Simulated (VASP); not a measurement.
# XPS shifts in Ta11Cd5, part 2 of 4

Which atoms of Ta11Cd5 bind their core electrons more tightly, and does the hole change the order?

VASP 6.6.1, plane waves and PAW; the level of theory is named at each step.

Still holding for the runs below: This run has no spin polarisation. Its electron count is odd, so without a moment it is a metal by construction.

So far: The starting structure; Relaxation.

## 2. Relaxation (continued)

Level of this step: PBE; plane waves and PAW (Cd, Ta_pv) (VASP).

Relaxation path:

| step | energy less that of the first step (eV) | largest force (eV/Å) |
| --- | --- | --- |
| 1 | 0.0000 | 1.4267 |
| 2 | -0.4201 | 1.0110 |
| 3 | -0.7363 | 0.9617 |
| 4 | -0.9222 | 0.6482 |
| 5 | -0.9734 | 0.4701 |
| 6 | -1.0449 | 0.2657 |
| 7 | -1.0615 | 0.2221 |
| 8 | -1.0866 | 0.1404 |
| 9 | -1.0920 | 0.1539 |
| 10 | -1.1042 | 0.1080 |
| 11 | -1.1067 | 0.1316 |
| 12 | -1.1100 | 0.1096 |
| 13 | -1.1100 | 0.0747 |
| 14 | -1.1113 | 0.0325 |

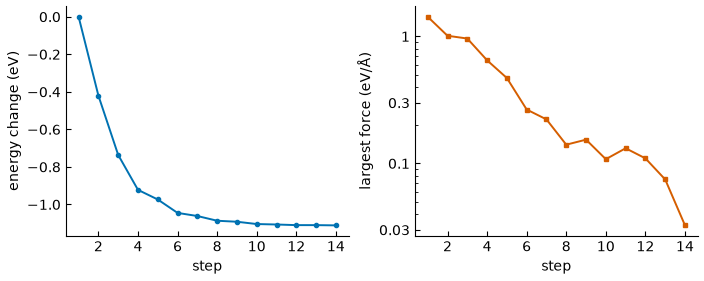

Energy and largest force along the relaxation.

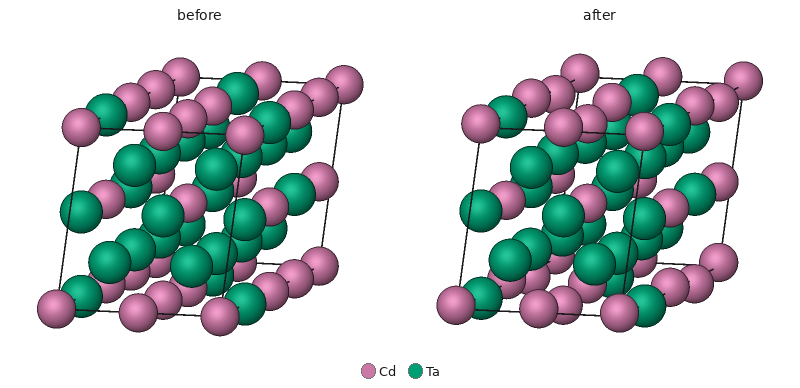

The structure before and after the relaxation, drawn at the same scale.

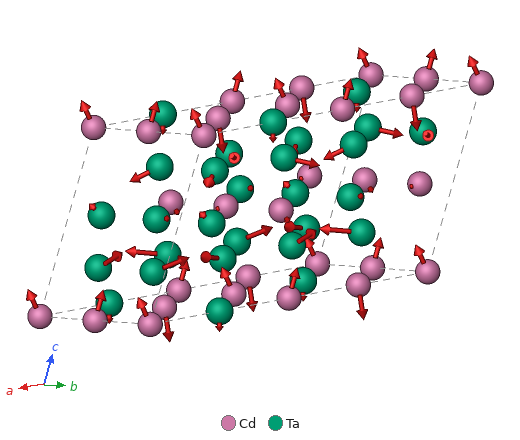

Displacements in the relaxation, exaggerated; the longest in the cell stands for 0.26 Å. Some periodic images of atoms are drawn too.

The atoms that moved most (Å):

| atom | dx | dy | dz | length |
| --- | --- | --- | --- | --- |
| Ta16 | 0.239 | 0.053 | 0.099 | 0.264 |
| Ta13 | 0.239 | 0.053 | -0.099 | 0.264 |
| Ta12 | -0.228 | 0.053 | 0.054 | 0.240 |
| Ta15 | -0.228 | 0.053 | -0.054 | 0.240 |
| Cd2 | -0.016 | -0.204 | 0.000 | 0.205 |
| Ta7 | -0.143 | -0.059 | -0.125 | 0.199 |
| Ta11 | -0.143 | -0.059 | 0.125 | 0.199 |
| Ta9 | 0.138 | -0.063 | -0.093 | 0.179 |

Final coordinates:

```
Cd Ta
1.0
    -3.40499    6.80998    0.00000
    10.21497   -6.80998    3.40499
     3.40499    6.80998   -3.40499
Cd Ta
5 11
Direct
  0.02339 0.01071 0.01071
  0.97003 0.24134 0.24134
  0.02275 0.50024 0.50024
  0.49969 0.12676 0.12676
  0.49352 0.62142 0.62142
  0.26811 0.58405 0.05662
  0.20452 0.78145 0.31823
  0.98902 0.74792 0.74792
  0.21325 0.05662 0.58405
  0.49943 0.37160 0.37160
  0.27808 0.31823 0.78145
  0.77351 0.68055 0.16478
  0.72873 0.94243 0.47155
  0.50706 0.88037 0.88037
  0.74196 0.16478 0.68055
  0.78697 0.47155 0.94243
```

This step gave:

```
free energy (TOTEN)     : -128.9201 eV
energy at zero smearing : -128.8955 eV
Fermi energy            : 4.445 eV
```

At PBE, with these data sets, the largest force is down to 0.033 eV/Å.

## 3. Initial state

The cell without a hole gives, with ICORELEVEL = 1, the Kohn-Sham core levels of the initial state.

The input, INCAR:

```
SYSTEM = Ta11Cd5
PREC = Normal
ENCUT = 330
EDIFF = 1E-05
NELM = 120
ISMEAR = 0
SIGMA = 0.1
LREAL = Auto
ALGO = Fast
GGA = PE
NBANDS = 112
LASPH = .TRUE.
LORBIT = 11
LWAVE = .FALSE.
LCHARG = .FALSE.
KPAR = 8
ICORELEVEL = 1
ISIF = 0
```

The input, POSCAR:

```
Ta11Cd5
1.0
   -3.4049910254      6.8099820508      0.0000000000
   10.2149730761     -6.8099820508      3.4049910254
    3.4049910254      6.8099820508     -3.4049910254
Cd Ta
5 11
Direct
    0.0233853882      0.0107101726      0.0107101726
    0.9700324957      0.2413360019      0.2413360019
    0.0227462952      0.5002358762      0.5002358762
    0.4996900181      0.1267557756      0.1267557756
    0.4935163423      0.6214203128      0.6214203128
    0.2681066803      0.5840476583      0.0566179679
    0.2045175862      0.7814462395      0.3182289883
    0.9890157288      0.7479237438      0.7479237438
    0.2132472995      0.0566179679      0.5840476583
    0.4994279052      0.3715960835      0.3715960835
    0.2780830837      0.3182289883      0.7814462395
    0.7735119363      0.6805535475      0.1647761853
    0.7287323261      0.9424315410      0.4715494473
    0.5070615635      0.8803704584      0.8803704584
    0.7419572119      0.1647761853      0.6805535475
    0.7869681388      0.4715494473      0.9424315410
```

The input, KPOINTS:

```
Automatic mesh
0
Gamma
7 7 7
0 0 0
```

Potentials, in the order of the species: Cd and Ta_pv (PBE family, release 64).

Command:

```bash
$ mpirun -np 8 vasp_std
```

The program printed:

```text
[banner, memory and clock lines left out]
running    8 mpi-ranks, on    1 nodes
 distrk:  each k-point on    1 cores,    8 groups
 distr:  one band on    1 cores,    1 groups

 POSCAR found type information on POSCAR CdTa
 POSCAR found :  2 types and      16 ions
 [... a notice as in an earlier step ...]

 LDA part: xc-table for (Slater+PW92), standard interpolation
 POSCAR, INCAR and KPOINTS ok, starting setup
 FFT: planning ... GRIDC
 FFT: planning ... GRID_SOFT
 FFT: planning ... GRID
 WAVECAR not read
 entering main loop
       N       E                     dE             d eps       ncg     rms          rms(c)
DAV:   1     0.154239712687E+04    0.15424E+04   -0.76273E+04 23040   0.120E+03
DAV:   2    -0.499349120999E+02   -0.15923E+04   -0.15358E+04 24016   0.418E+02
DAV:   3    -0.135848207202E+03   -0.85913E+02   -0.82795E+02 27352   0.927E+01
DAV:   4    -0.138266925720E+03   -0.24187E+01   -0.23798E+01 26384   0.126E+01
DAV:   5    -0.138346930599E+03   -0.80005E-01   -0.79781E-01 28480   0.186E+00    0.401E+01
RMM:   6    -0.130396625501E+03    0.79503E+01   -0.29036E+01 26257   0.130E+01    0.214E+01
RMM:   7    -0.129099707977E+03    0.12969E+01   -0.52933E+00 25598   0.615E+00    0.900E+00
RMM:   8    -0.129054400767E+03    0.45307E-01   -0.31080E+00 27821   0.378E+00    0.249E+00
RMM:   9    -0.128933309138E+03    0.12109E+00   -0.80739E-01 29713   0.166E+00    0.132E+00
RMM:  10    -0.128920142949E+03    0.13166E-01   -0.15444E-01 28597   0.837E-01    0.774E-01
RMM:  11    -0.128920834483E+03   -0.69153E-03   -0.42349E-02 28716   0.482E-01    0.312E-01
RMM:  12    -0.128921186749E+03   -0.35227E-03   -0.11936E-02 31646   0.218E-01    0.176E-01
RMM:  13    -0.128921193127E+03   -0.63776E-05   -0.28058E-03 30282   0.104E-01    0.116E-01
RMM:  14    -0.128921232092E+03   -0.38965E-04   -0.74287E-04 29330   0.613E-02    0.606E-02
RMM:  15    -0.128921173061E+03    0.59032E-04   -0.33425E-04 26276   0.481E-02    0.149E-02
RMM:  16    -0.128921183058E+03   -0.99977E-05   -0.11153E-04 23217   0.211E-02    0.967E-03
RMM:  17    -0.128921180443E+03    0.26147E-05   -0.15263E-05 18061   0.893E-03
   1 F= -.12892118E+03 E0= -.12889744E+03  d E =-.474822E-01
```

Elapsed: 4.8 min, on 8 MPI ranks of AMD EPYC 9R45, shared host; peak memory 8.7 GiB; 38 min of CPU time.

OUTCAR, selected parts (step 3):

```text
The static configuration has the point symmetry C_1h.

 Found    100 irreducible k-points:

   k-points           NKPTS =    100   k-points in BZ     NKDIM =    100   number of bands    NBANDS=    112

   NELECT =     181.0000    total number of electrons

 the core state eigenenergies are
   1-  1s -26511.9353  2s  -3929.1673  2p  -3524.4194  3s   -725.9867  3p   -593.2762
       3d   -385.7366  4s    -98.0534  4p    -59.0820
   2-  1s -26511.9548  2s  -3929.1861  2p  -3524.4381  3s   -726.0081  3p   -593.2975
       3d   -385.7577  4s    -98.0793  4p    -59.1085
   3-  1s -26511.9724  2s  -3929.2101  2p  -3524.4617  3s   -726.0306  3p   -593.3201
       3d   -385.7807  4s    -98.0995  4p    -59.1282
   4-  1s -26511.8951  2s  -3929.1204  2p  -3524.3728  3s   -725.9436  3p   -593.2330
       3d   -385.6927  4s    -98.0173  4p    -59.0473
   5-  1s -26511.9585  2s  -3929.1992  2p  -3524.4503  3s   -726.0239  3p   -593.3133
       3d   -385.7736  4s    -98.0998  4p    -59.1293
   6-  1s -67333.9863  2s -11559.7083  2p -10126.8890  3s  -2641.2121  3p  -2215.2545
       3d  -1718.9906  4s   -531.2287  4p   -391.5416  4d   -212.9265  4f    -15.5385
       5s    -63.6455
   7-  1s -67333.9655  2s -11559.6883  2p -10126.8690  3s  -2641.1932  3p  -2215.2356
       3d  -1718.9716  4s   -531.2116  4p   -391.5247  4d   -212.9098  4f    -15.5227
       5s    -63.6332
   8-  1s -67333.1137  2s -11558.8316  2p -10126.0124  3s  -2640.3471  3p  -2214.3895
       3d  -1718.1233  4s   -530.3838  4p   -390.6988  4d   -212.0860  4f    -14.7108
       5s    -62.8645
   9-  1s -67333.9863  2s -11559.7083  2p -10126.8891  3s  -2641.2121  3p  -2215.2545
       3d  -1718.9906  4s   -531.2287  4p   -391.5416  4d   -212.9265  4f    -15.5385
       5s    -63.6455
  10-  1s -67332.7328  2s -11558.4573  2p -10125.6371  3s  -2639.9912  3p  -2214.0337
       3d  -1717.7648  4s   -530.0567  4p   -390.3747  4d   -211.7653  4f    -14.4057
       5s    -62.6184
  11-  1s -67333.9655  2s -11559.6883  2p -10126.8689  3s  -2641.1932  3p  -2215.2356
       3d  -1718.9716  4s   -531.2116  4p   -391.5247  4d   -212.9098  4f    -15.5227
       5s    -63.6332
  12-  1s -67333.8119  2s -11559.5349  2p -10126.7154  3s  -2641.0451  3p  -2215.0875
       3d  -1718.8226  4s   -531.0721  4p   -391.3860  4d   -212.7722  4f    -15.3898
       5s    -63.5183
  13-  1s -67333.7855  2s -11559.5087  2p -10126.6891  3s  -2641.0199  3p  -2215.0622
       3d  -1718.7972  4s   -531.0485  4p   -391.3626  4d   -212.7489  4f    -15.3675
       5s    -63.4993
  14-  1s -67332.5094  2s -11558.2365  2p -10125.4157  3s  -2639.7799  3p  -2213.8224
       3d  -1717.5521  4s   -529.8602  4p   -390.1796  4d   -211.5720  4f    -14.2205
       5s    -62.4640
  15-  1s -67333.8119  2s -11559.5349  2p -10126.7154  3s  -2641.0451  3p  -2215.0875
       3d  -1718.8226  4s   -531.0721  4p   -391.3860  4d   -212.7722  4f    -15.3898
       5s    -63.5183
  16-  1s -67333.7855  2s -11559.5087  2p -10126.6891  3s  -2641.0199  3p  -2215.0622
       3d  -1718.7972  4s   -531.0484  4p   -391.3626  4d   -212.7489  4f    -15.3674
       5s    -63.4992

 E-fermi :   4.4434

 k-point     1 :       0.0000    0.0000    0.0000
  band No.  band energies     occupation
    ...
     87       3.8548      2.00000
     88       4.0273      2.00000
     89       4.1924      1.99961
     90       4.2626      1.98944
     91       4.2796      1.97949
     92       4.8308      0.00000
     93       5.0005      0.00000
     94       5.0822      0.00000
     95       5.2739      0.00000
     96       5.3489      0.00000
    ...

 k-point     2 :       0.1429    0.0000    0.0000
  band No.  band energies     occupation
    ...
     88       3.8725      2.00000
     89       4.0199      2.00000
     90       4.2725      1.98435
     91       4.3653      1.73069
     92       4.4813      0.59259
     93       4.8513      0.00000
     94       4.9882      0.00000
     95       5.3192      0.00000
     96       5.5256      0.00000
     97       5.6572      0.00000
    ...

 POSITION                                       TOTAL-FORCE (eV/Angst)
 -----------------------------------------------------------------------------------
      0.06625      0.15925      0.00000         0.006996     -0.002548      0.000000
     -0.01596      6.60590      0.00000        -0.023776      0.020794      0.000000
      6.73574      0.15490      0.00000        -0.000963     -0.008109      0.000000
      0.02497      3.40288      0.00000        -0.004791     -0.004226      0.000000
      6.78330      3.36084      0.00000         0.013272     -0.009331      0.000000
      5.24591     -1.76599      1.79589        -0.003081      0.009719      0.019367
      8.36964     -1.76174      1.57725        -0.002783      0.002999     -0.011803
      6.81910      6.73518      0.00000         0.013285      0.013048      0.000000
      1.84092      5.04400     -1.79589        -0.003081      0.009719     -0.019367
      3.36058      3.40110      0.00000        -0.003652      0.029141      0.000000
      4.96465      5.04824     -1.57725        -0.002783      0.002999      0.011803
      4.87910      1.75517      1.75622        -0.009388     -0.009395      0.020809
      8.75121      1.75596      1.60335         0.008851     -0.010352     -0.008299
     10.26407      3.45308      0.00000         0.012429     -0.024709      0.000000
      1.47411      8.56515     -1.75622        -0.009388     -0.009395     -0.020809
      5.34622      8.56594     -1.60335         0.008851     -0.010352      0.008299
 -----------------------------------------------------------------------------------
    total drift:                               -0.001758      0.005588     -0.000224

  FREE ENERGIE OF THE ION-ELECTRON SYSTEM (eV)
  ---------------------------------------------------
  free  energy   TOTEN  =      -128.9211804435 eV

  energy  without entropy=     -128.8736982422  energy(sigma->0) =     -128.89743934

 total charge
# of ion       s       p       d       tot
------------------------------------------
    1        0.533   0.446   9.413  10.392
    2        0.526   0.448   9.416  10.390
    3        0.539   0.456   9.413  10.407
    4        0.518   0.437   9.418  10.374
    5        0.532   0.468   9.415  10.416
    6        0.329   6.129   2.244   8.702
    7        0.331   6.130   2.248   8.709
    8        0.373   6.117   2.391   8.881
    9        0.329   6.129   2.244   8.702
   10        0.388   6.133   2.483   9.004
   11        0.331   6.130   2.248   8.709
   12        0.340   6.129   2.281   8.750
   13        0.342   6.129   2.286   8.758
   14        0.391   6.142   2.537   9.070
   15        0.340   6.129   2.281   8.750
   16        0.342   6.129   2.286   8.758
--------------------------------------------------
tot          6.484  69.681  72.605 148.770

[... 5 parts as in an earlier step ...]

[... 6 further parts left out ...]
```

These are scalar-relativistic Kohn-Sham levels of the ground state, with no core hole, so they are not binding energies.

This step gave:

| Property | Result |
| --- | --- |
| free energy (TOTEN) | -128.9212 eV |
| energy at zero smearing | -128.8974 eV |
| Fermi energy | 4.443 eV |

The two shallowest core shells; atoms whose shallowest level rounds to another's at 0.01 eV are left out. Core levels, by row:

| atom | shell | level below the Fermi level (eV) |
| --- | --- | --- |
| Cd1 | 4s | 102.5 |
| Cd1 | 4p | 63.53 |
| Cd2 | 4s | 102.5 |
| Cd2 | 4p | 63.55 |
| Cd3 | 4s | 102.5 |
| Cd3 | 4p | 63.57 |
| Cd4 | 4s | 102.5 |
| Cd4 | 4p | 63.49 |
| Ta6 | 5s | 68.09 |
| Ta6 | 4f | 19.98 |
| Ta7 | 5s | 68.08 |
| Ta7 | 4f | 19.97 |
| Ta8 | 5s | 67.31 |
| Ta8 | 4f | 19.15 |
| Ta10 | 5s | 67.06 |
| Ta10 | 4f | 18.85 |
| Ta12 | 5s | 67.96 |
| Ta12 | 4f | 19.83 |
| Ta13 | 5s | 67.94 |
| Ta13 | 4f | 19.81 |
| Ta14 | 5s | 66.91 |
| Ta14 | 4f | 18.66 |

(Continued in part 3 of 4.)

[Lines on the potential files, build, host, timing and source positions are cut from VASP's logs without a mark.]

[Logs are printed without paths, hosts, clocks, repeated set-up lines and the standing remarks that a program may print on its own settings, such as how far it seeks lower states.]

[Hosts, paths, dates, database ids (printed as entryN), source tags and the programs' standing remarks are cut or masked in the printed files.]
